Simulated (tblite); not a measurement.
Run report: C7H11B, relaxed scan

The run: relaxed scan of C7H11B, SMILES CB(C)C1C=CC=C1. Method and program: GFN2-xTB relaxed scan under a harmonic restraint, gas phase (tblite 0.8.0).

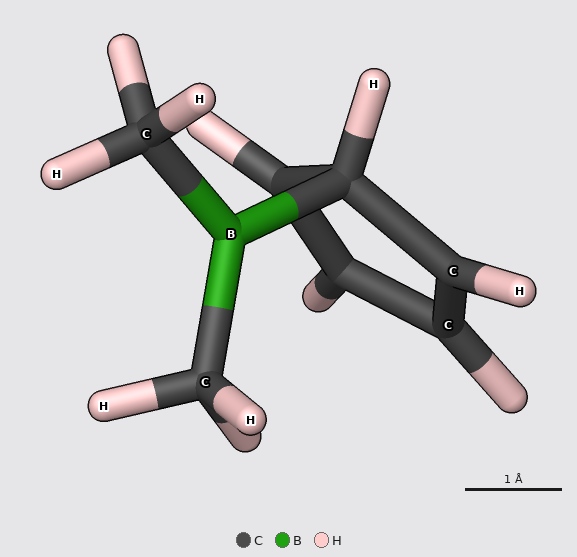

Fig. 1: The structure (stick view, seen at a tilt).

Input file
```
{"job": {"xc": "GFN2-xTB", "basis": "xTB", "coordinate": [["d", [1, 3], 1], ["d", [1, 7], -1]], "kind": "drive"}, "charge": 0, "multiplicity": 1}
C     -1.201674     1.381318    -0.010187
B     -0.922706    -0.135283    -0.318034
C     -2.099638    -1.160441    -0.542512
C      0.580042    -0.680533    -0.416910
C      0.912713    -0.854998     1.029820
C      1.867581     0.028941     1.375439
C      2.268250     0.772720     0.213163
C      1.558238     0.346351    -0.847683
H     -2.084447     1.534021     0.607764
H     -0.361811     1.886717     0.460950
H     -1.393821     1.906370    -0.947087
H     -1.911505    -2.117172    -0.058134
H     -2.192473    -1.380371    -1.606878
H     -3.069030    -0.799510    -0.207394
H      0.634238    -1.605637    -0.989353
H      0.420440    -1.564633     1.669040
H      2.295554     0.159111     2.354354
H      3.027376     1.535458     0.216280
H      1.620909     0.706135    -1.858701
```

The first line tells a small driver script what to run in tblite; the rest is the geometry in Å.

Run on 1 CPU thread, shared host.

Run as:
```bash
OMP_NUM_THREADS=1 python <driver script> task.json out
```

Log
```
point  coordinate     E/eV
  0     -0.843     -592.45950
  1     -0.662     -592.47563
  2     -0.501     -592.45432
  3     -0.334     -592.43495
  4     -0.167     -592.41777
  5     -0.000     -592.41247
```

Key numbers

- outcome: converged
- wall time: 1.1 s
- peak memory: 0.19 GiB

Hardware: one thread of AMD EPYC 9R45. The machine was shared with other jobs.
